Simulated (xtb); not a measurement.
**Property calculation, with input and output: C₂H₅AlClN (charge −7)**

The run: property calculation of C₂H₅AlClN, charge −7, multiplicity 2. Method and program: GFN1-xTB, ALPB solvent cs2 (xtb 6.7.1).

Some settings of this run were made unusual or wrong on purpose. The geometry was optimised with GFN2-xTB.

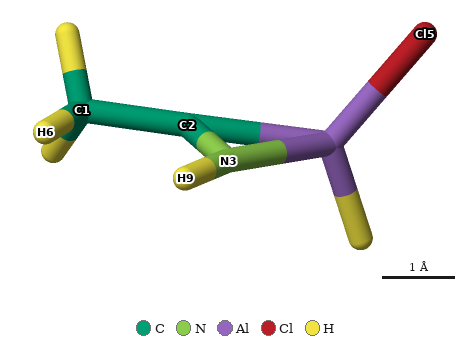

*The structure as given in the input (stick view, seen at a tilt; atoms are numbered from 1 in the order of the input). Sticks mark near contacts.*

**Input (input.xyz)**
```
10
start
C     -0.542180    -0.874210     1.264990
C     -0.166810    -0.028750     0.105280
N      1.049480    -0.032480    -0.364630
Al     0.032900     1.136430    -1.517620
Cl     0.253600     3.142770    -1.393180
H      0.299170    -1.464450     1.640830
H     -1.353290    -1.539980     0.971270
H     -0.925570    -0.236390     2.061200
H      1.752900    -0.632660     0.078050
H     -0.316910     0.478330    -2.843190
```

**File .CHRG**
```
-7
```

**File .UHF**
```
1
```

Hardware: 1 thread of Arm Neoverse V1, 24 GiB of memory available, shared host.

Command:
```bash
xtb input.xyz --iterations 100 --fod --alpb cs2 --molden --wbo --gfn1 > out.txt
```

**The program's output**
```
* xtb version 6.7.1
   ID    Z sym.   atoms
    1    6 C      1, 2
    2    7 N      3
    3   13 Al     4
    4   17 Cl     5
    5    1 H      6-10

           -------------------------------------------------
          |                Calculation Setup                |
           -------------------------------------------------

          program call               : xtb input.xyz --iterations 100 --fod --alpb cs2 --molden --wbo --gfn1
          coordinate file            : input.xyz
          omp threads                :                     1

########################################################################
[WARNING] Please study the warnings concerning your input carefully
-1- prog_main_parseArguments: The use of '--gfn1' is discouraged, please use '--gfn 1' next time
########################################################################

           -------------------------------------------------
          |                 G F N 1 - x T B                 |
           -------------------------------------------------

      * Hamiltonian:
        H0-scaling (s, p, d)           1.850000    2.250000    2.000000
        zeta-weighting                 0.000000
      * Dispersion:
        s8                             2.400000
        a1                             0.630000
        a2                             5.000000
        s9                             0.000000
      * Repulsion:
        kExp                           1.500000
        rExp                           1.000000
      * Coulomb:
        alpha                          2.000000
        third order                    atomic
        anisotropic                    false
      * Halogen bond correction:
        rad-scale                      1.300000
        damping                        0.440000

      * Solvation model:               ALPB
        Solvent                        cs2
        Parameter file                 internal GFN1-xTB/ALPB
        Dielectric constant                2.6400E+00
        Reference state                gsolv [1 M gas/solution]
        Free energy shift                  5.5033E-03 Eh       3.4534E+00 kcal/mol
        Temperature                        2.9815E+02 K
        Density                            1.2600E+00 kg/L
        Solvent mass                       7.6140E+01 g/mol
        Interaction kernel             P16
        Born radius scaling (c1)           1.3403E+00
        Born radii integrator          GBOBC
        Born offset                        0.0000E+00 a0       0.0000E+00 AA
        H-bond correction              false
        Ion screening                  false
        Surface tension                    1.0000E-05 Eh       1.5569E+01 dyn/cm
        Grid points                               230 per atom

          ...................................................
          :                      SETUP                      :
          :.................................................:
          :  # basis functions                  42          :
          :  # atomic orbitals                  40          :
          :  # shells                           22          :
          :  # electrons                        35          :
          :  # halogen bonds                     1          :
          :  max. iterations                   100          :
          :  Hamiltonian                  GFN1-xTB          :
          :  restarted?                      false          :
          :  GBSA solvation                   true          :
          :  PC potential                    false          :
          :  electronic temp.         5000.0000000     K    :
          :  accuracy                    1.0000000          :
          :  -> integral cutoff          0.2500000E+02      :
          :  -> integral neglect         0.1000000E-07      :
          :  -> SCF convergence          0.1000000E-05 Eh   :
          :  -> wf. convergence          0.2000000E-04 e    :
          :  Broyden damping             0.4000000          :
          :  net charge                         -7          :
          :  unpaired electrons                  1          :
          ...................................................

 iter      E             dE          RMSdq      gap      omega  full diag
   1    -17.4223506 -0.174224E+02  0.243E+01    0.09       0.0  T
   2    -23.8878516 -0.646550E+01  0.167E+01    0.15       1.0  T
   3    -43.3872149 -0.194994E+02  0.188E+01    1.45       1.0  T
   4    -42.0977030  0.128951E+01  0.213E+01    0.86       1.0  T
   5    -42.2946514 -0.196948E+00  0.220E+01    0.99       1.0  T
   6   -135.2570590 -0.929624E+02  0.493E+01   42.96       1.0  T
   7   -134.2810147  0.976044E+00  0.470E+01   78.74       1.0  T
   8    -42.6184853  0.916625E+02  0.100E+01    0.27       1.0  T
   9    -39.7356067  0.288288E+01  0.130E+01    0.76       1.0  T
  10    -39.6844119  0.511948E-01  0.131E+01    0.78       1.0  T
  11    -37.1426361  0.254178E+01  0.190E+01    1.31       1.0  T
  12    -37.8819634 -0.739327E+00  0.149E+01    0.79       1.0  T
  13    -44.0195191 -0.613756E+01  0.498E+00    0.70       1.0  T
  14    -43.1290689  0.890450E+00  0.671E+00    2.83       1.0  T
  15    -43.9811373 -0.852068E+00  0.393E+00    0.94       1.0  T
  16    -44.2514189 -0.270282E+00  0.303E+00    0.36       1.0  T
  17    -42.9663180  0.128510E+01  0.651E+00    2.68       1.0  T
  18    -42.9748046 -0.848653E-02  0.652E+00    2.67       1.0  T
  19    -43.1741166 -0.199312E+00  0.565E+00    2.74       1.0  T
  20    -43.7928723 -0.618756E+00  0.370E+00    1.87       1.0  T
  21    -44.1775338 -0.384662E+00  0.266E+00    0.58       1.0  T
  22    -43.6039525  0.573581E+00  0.409E+00    2.71       1.0  T
  23    -43.8290949 -0.225142E+00  0.339E+00    1.86       1.0  T
  24    -43.9327890 -0.103694E+00  0.300E+00    1.56       1.0  T
  25    -44.2448034 -0.312014E+00  0.170E+00    0.66       1.0  T
  26    -44.2874761 -0.426727E-01  0.143E+00    0.55       1.0  T
  27    -44.3091480 -0.216719E-01  0.130E+00    0.50       1.0  T
  28    -44.3193775 -0.102295E-01  0.122E+00    0.49       1.0  T
  29    -44.3439926 -0.246151E-01  0.995E-01    0.50       1.0  T
  30    -44.3679514 -0.239588E-01  0.773E-01    0.45       1.0  T
  31    -44.3676166  0.334795E-03  0.754E-01    0.47       1.0  T
  32    -44.3600713  0.754534E-02  0.796E-01    0.51       1.0  T
  33    -44.3763464 -0.162751E-01  0.627E-01    0.44       1.0  T
  34    -44.3815294 -0.518300E-02  0.544E-01    0.43       1.0  T
  35    -44.3765798  0.494957E-02  0.566E-01    0.47       1.0  T
  36    -44.3858499 -0.927006E-02  0.408E-01    0.43       1.0  T
  37    -44.3910929 -0.524296E-02  0.314E-01    0.41       1.0  T
  38    -44.3908980  0.194899E-03  0.301E-01    0.41       1.0  T
  39    -44.3883989  0.249903E-02  0.322E-01    0.42       1.0  T
  40    -44.3910292 -0.263025E-02  0.250E-01    0.41       1.0  T
  41    -44.3919479 -0.918729E-03  0.211E-01    0.41       1.0  T
  42    -44.3919796 -0.316792E-04  0.175E-01    0.41       1.0  T
  43    -44.3920664 -0.867999E-04  0.117E-01    0.41       1.0  T
  44    -44.3922059 -0.139507E-03  0.821E-02    0.41       1.0  T
  45    -44.3921844  0.214589E-04  0.601E-02    0.41       1.0  T
  46    -44.3922257 -0.412921E-04  0.140E-02    0.42       2.3  T
  47    -44.3922241  0.161801E-05  0.602E-03    0.42       5.2  T
  48    -44.3922204  0.376087E-05  0.112E-02    0.42       2.8  T
  49    -44.3922257 -0.535057E-05  0.255E-03    0.42      12.4  T
  50    -44.3922255  0.229135E-06  0.411E-03    0.42       7.7  T
  51    -44.3922260 -0.578309E-06  0.206E-04    0.42     153.7  T
  52    -44.3922260 -0.201027E-09  0.798E-05    0.42     396.1  T
  53    -44.3922261 -0.190958E-09  0.466E-05    0.42     678.8  T

   *** convergence criteria satisfied after 53 iterations ***

         #    Occupation            Energy/Eh            Energy/eV
      -------------------------------------------------------------
         1        2.0000          -12.3200169            -335.2447
       ...           ...                  ...                  ...
        12        2.0000           -0.5696961             -15.5022
        13        1.9992           -0.5233297             -14.2405
        14        1.9985           -0.5133985             -13.9703
        15        1.9968           -0.5011272             -13.6364
        16        1.9397           -0.4539028             -12.3513
        17        1.8006           -0.4330074             -11.7827
        18        0.7981           -0.3828189             -10.4170 (HOMO)
        19        0.4668           -0.3675386             -10.0012 (LUMO)
        20        0.0004           -0.2498788              -6.7995
        21                         -0.1034041              -2.8138
        22                         -0.0929688              -2.5298
        23                         -0.0776377              -2.1126
       ...                                ...                  ...
        40                          1.8777971              51.0975
      -------------------------------------------------------------
                  HL-Gap            0.0152803 Eh            0.4158 eV
             Fermi-level           -0.3913461 Eh          -10.6491 eV

 SCC (total)                   0 d,  0 h,  0 min,  0.020 sec
 SCC setup                      ...        0 min,  0.000 sec (  1.288%)
 Dispersion                     ...        0 min,  0.000 sec (  0.131%)
 classical contributions        ...        0 min,  0.000 sec (  0.063%)
 integral evaluation            ...        0 min,  0.002 sec ( 10.221%)
 iterations                     ...        0 min,  0.014 sec ( 70.222%)
 molecular gradient             ...        0 min,  0.003 sec ( 17.131%)
 printout                       ...        0 min,  0.000 sec (  0.861%)

         :::::::::::::::::::::::::::::::::::::::::::::::::::::
         ::                     SUMMARY                     ::
         :::::::::::::::::::::::::::::::::::::::::::::::::::::
         :: total energy             -44.252060935987 Eh    ::
         :: w/o Gsasa/hb/shift       -44.245488115298 Eh    ::
         :: gradient norm              5.529862630289 Eh/a0 ::
         :: HOMO-LUMO gap              0.415797167900 eV    ::
         ::.................................................::
         :: SCC energy               -44.392226050158 Eh    ::
         :: -> electrostatic         -25.193681629079 Eh    ::
         :: -> Gsolv                  -5.121653471467 Eh    ::
         ::    -> Gelec               -5.115080650778 Eh    ::
         ::    -> Gsasa               -0.012076129947 Eh    ::
         ::    -> Ghb                  0.000000000000 Eh    ::
         ::    -> Gshift               0.005503309259 Eh    ::
         :: repulsion energy           0.143546064452 Eh    ::
         :: dispersion energy         -0.003380950280 Eh    ::
         :: halogen bond corr.         0.000000000000 Eh    ::
         :: add. restraining           0.000000000000 Eh    ::
         :: total charge              -6.999999999599 e     ::
         :::::::::::::::::::::::::::::::::::::::::::::::::::::

           -------------------------------------------------
          |                Property Printout                |
           -------------------------------------------------

    * Orbital Energies and Occupations

         #    Occupation            Energy/Eh            Energy/eV
      -------------------------------------------------------------
         1        2.0000          -12.3200169            -335.2447
       ...           ...                  ...                  ...
         6        2.0000           -9.6195206            -261.7605
         7        2.0000           -9.5856832            -260.8397
         8        2.0000           -9.5567504            -260.0524
         9        2.0000           -9.5553759            -260.0150
        10        2.0000           -0.7299616             -19.8633
        11        2.0000           -0.6211750             -16.9030
        12        2.0000           -0.5696961             -15.5022
        13        1.9992           -0.5233297             -14.2405
        14        1.9985           -0.5133985             -13.9703
        15        1.9968           -0.5011272             -13.6364
        16        1.9397           -0.4539028             -12.3513
        17        1.8006           -0.4330074             -11.7827
        18        0.7981           -0.3828189             -10.4170 (HOMO)
        19        0.4668           -0.3675386             -10.0012 (LUMO)
        20        0.0004           -0.2498788              -6.7995
        21                         -0.1034041              -2.8138
        22                         -0.0929688              -2.5298
        23                         -0.0776377              -2.1126
        24                         -0.0575966              -1.5673
        25                         -0.0247490              -0.6735
        26                         -0.0018767              -0.0511
        27                          0.1127421               3.0679
        28                          0.1513379               4.1181
        29                          0.1906351               5.1874
       ...                                ...                  ...
        40                          1.8777971              51.0975
      -------------------------------------------------------------
                  HL-Gap            0.0152803 Eh            0.4158 eV
             Fermi-level           -0.3913461 Eh          -10.6491 eV

  Mulliken/CM5 charges         n(s)   n(p)   n(d)
     1     -0.04789 -0.18618   1.031  3.017  0.000
     2      0.57487  0.66702   1.105  2.321  0.000
     3      0.28006 -0.02829   1.431  3.289  0.000
     4      2.36794  2.23902   0.424  0.236 -0.028
     5    -11.56911-11.52056   2.207  6.260 10.103
     6      0.07459  0.12927   0.925  0.000  0.000
     7      0.08367  0.13653   0.916  0.000  0.000
     8      0.19237  0.24519   0.808  0.000  0.000
     9      0.31818  0.50362   0.682  0.000  0.000
    10      0.72532  0.81439   0.275  0.000  0.000

NFOD :     1.2638

 Loewdin FODpop      n(s)   n(p)   n(d)
     1      0.0833   0.008  0.075  0.000
     2      0.2933   0.038  0.255  0.000
     3      0.2964   0.012  0.284  0.000
     4      0.3070   0.105  0.151  0.052
     5      0.0001   0.000  0.000  0.000
     6      0.0181   0.018  0.000  0.000
     7      0.0106   0.011  0.000  0.000
     8      0.0212   0.021  0.000  0.000
     9      0.0417   0.042  0.000  0.000
    10      0.1921   0.192  0.000  0.000

Wiberg/Mayer (AO) data.
largest (>0.10) Wiberg bond orders for each atom

 ---------------------------------------------------------------------------
     #   Z sym  total        # sym  WBO       # sym  WBO       # sym  WBO
 ---------------------------------------------------------------------------
     1   6      3.848 --     2      1.020     6      0.936     7      0.933
                             8      0.882
     2   6      3.314 --     3      1.745     1      1.020     4      0.455
     3   7      3.223 --     2      1.745     9      0.777     4      0.630
     4  13      0.118 --     3      0.630     2      0.455    10      0.175
     5  17     -1.243
     6   1      0.968 --     1      0.936
     7   1      0.980 --     1      0.933
     8   1      0.925 --     1      0.882
     9   1      0.840 --     3      0.777
    10   1      0.205 --     4      0.175
 ---------------------------------------------------------------------------

Topologies differ in total number of bonds
Writing topology from bond orders to xtbtopo.mol

MOs/occ written to file <molden.input>

 dipole moment from electron density (au)
     X       Y       Z
  -4.5850 -60.3687  20.6153  total (Debye):  162.560

 cube_pthr     :   0.050
 cube_step     :   0.400
 cube_boundoffset     :   3.000
 non-zero P (%):   2.547   nmat:      23
 Grid Boundaries (x y z) :
   6.3125009238471694        8.9389745726733807        6.8951034880676518
  -5.5573474671875962       -5.9101404373929860       -8.3728504202595886
 Total # of points       44460
 writing fod.cub
 N    (numint) :  0.775
cpu  time for cube

           -------------------------------------------------
          | TOTAL ENERGY              -44.252060935987 Eh   |
          | GRADIENT NORM               5.529862630289 Eh/α |
          | HOMO-LUMO GAP               0.415797167900 eV   |
           -------------------------------------------------

------------------------------------------------------------------------
------------------------------------------------------------------------
 total:
 *  cpu-time:     0 d,  0 h,  0 min,  0.172 sec
 * ratio c/w:     1.000 speedup
 SCF:
 *  cpu-time:     0 d,  0 h,  0 min,  0.020 sec
 * ratio c/w:     1.000 speedup
```

**File fod**
```
0.08331349
    0.29329088
    0.29637459
    0.30702328
    0.00006421
    0.01812317
    0.01063262
    0.02121553
    0.04166542
    0.19211006
```

**Standard error**
```
normal termination of xtb
```

**What the run reported**

```csv
quantity,value
outcome,converged
electrons treated,35
total energy,−44.252061 hartree
dispersion energy,−0.003381 hartree
solvation energy,−5.121653 hartree
basis functions,42
peak memory,0.073 GiB
```

**Diagnosis**

Some settings of this run were drawn to be unusual or wrong (max_iter set to 100; sf set to xyz file (from qcschema); charge set to -7 (from -1)). It converged; results that depend on the unusual settings are not reference values. A charge, dipole or affinity of this size shows that the self-consistent charges collapsed, so these values aren't results.
